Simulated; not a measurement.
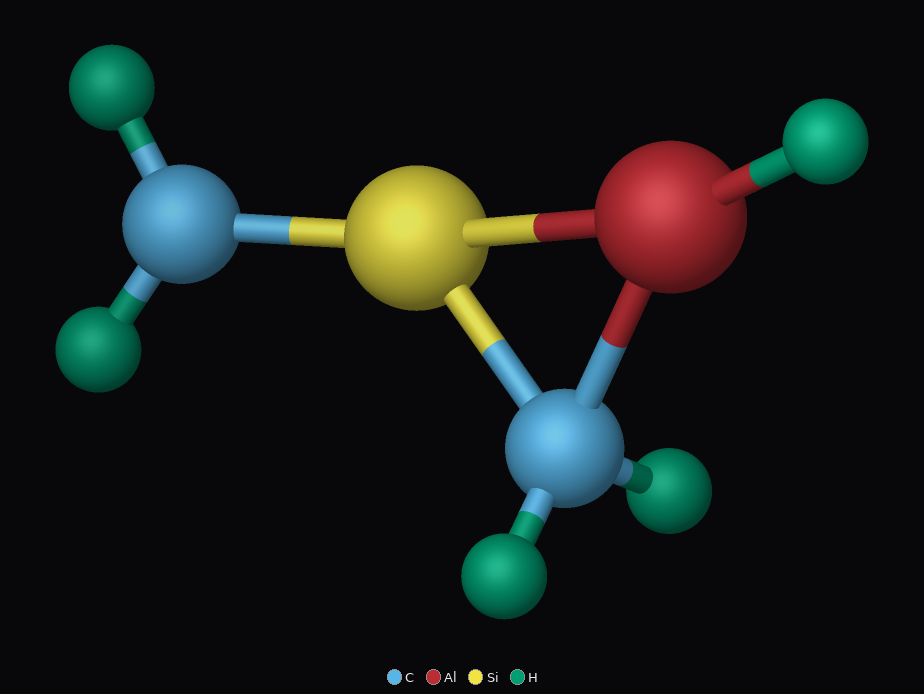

Computed geometry: PBE0-D4/def2-TZVP optimisation. No frequency run is at hand to confirm it as a minimum. Properties computed with RKS PBE0-D4/def2-TZVPP.

Predict the main results.

The species is C2H5AlSi.
- HOMO energy (Kohn–Sham orbital): −6.13 eV
- LUMO energy (Kohn–Sham orbital): −2.33 eV
- HOMO–LUMO gap: 3.81 eV
- dispersion correction: −16.4 kJ/mol

Run time: the PBE0-D4/def2-TZVPP run behind this (9 atoms in its input) took 4.1 s of wall time on 2 threads of Arm Neoverse V1. The host was shared with other jobs. The program was a development build.
